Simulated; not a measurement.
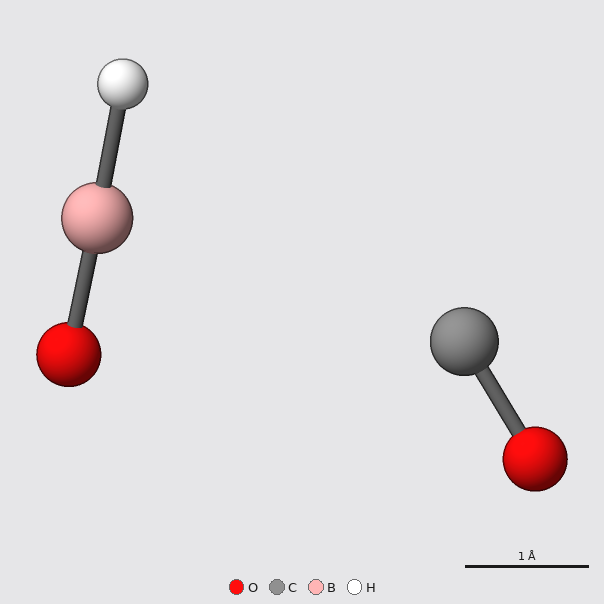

The picture shows the input geometry.

Input file:

```yaml
crystal:
  periodic: [false, false, false]
  atoms:
    - {symbol: O, position_ang: [-1.039910, -1.300134, 2.067731]}
    - {symbol: C, position_ang: [-0.804863, -0.340098, 1.535705]}
    - {symbol: B, position_ang: [0.627374, 0.529511, -1.207809]}
    - {symbol: O, position_ang: [0.801504, -0.638408, -1.415579]}
    - {symbol: H, position_ang: [0.465896, 1.675429, -1.021348]}
basis:
  gaussian: {orbitals: def2-SVP}
magnetization: {spin_polarized: true, initial_magnetization: 0}
hamiltonian: {xc: {name: BLYP}, dispersion: d3bjatm}
md: {timestep: 0.5 fs, n_steps: 20, ensemble: nvt_langevin, temperature: 700, initial_velocities: maxwell_boltzmann, friction: 0.01, seed: 867}
```

It was started with:

```sh
dft run in.yaml --threads 2 --pin off --events-out ev --progress --plain --max-ram 4352MiB
```

Output (its end):

```
mean field -5818.41190008 eV, -213.8226934669 hartree, gradient 1.8e-5 eV, S^2 0.000000; 1 other end points of the search recorded, 0 dependent functions left out
the calculation of the forces begins
reference -5818.41216957 eV, -213.8227033702 hartree; 14, 14 occupied and 47, 47 virtual orbitals, 656 factors
md step    20: t =    10.00 fs  T =   584.7 K  F+E_penalty+E_count = -5818.53588211 eV  E_kin = 0.377868 eV  (29 SCF iters, 3 dispersion substeps)
Total energy: -5818.53615160 eV, -213.8272596257 hartree
Atom 0 at    -1.014322    -1.376917     2.064692 Å, force     0.261947     1.189782    -0.643432 eV/Å
Atom 1 at    -0.798154    -0.369093     1.544910 Å, force    -0.263730    -1.187341     0.648168 eV/Å
Atom 2 at     0.739473     0.605419    -1.189457 Å, force    -0.650639    -1.678718     0.570158 eV/Å
Atom 3 at     0.681384    -0.602779    -1.451064 Å, force     0.342327     1.992096     0.034477 eV/Å
Atom 4 at     0.618922     1.693038    -0.668519 Å, force     0.310095    -0.315818    -0.609371 eV/Å
Dipole moment:     0.006745     0.418750     0.133201 e Å
```

Self-consistency was reached.

Time and hardware: the run behind this (5 atoms in its input) needed 14 s on 2 threads of AMD EPYC 7B13. The host was shared, so the time is rough. The program was a development build.
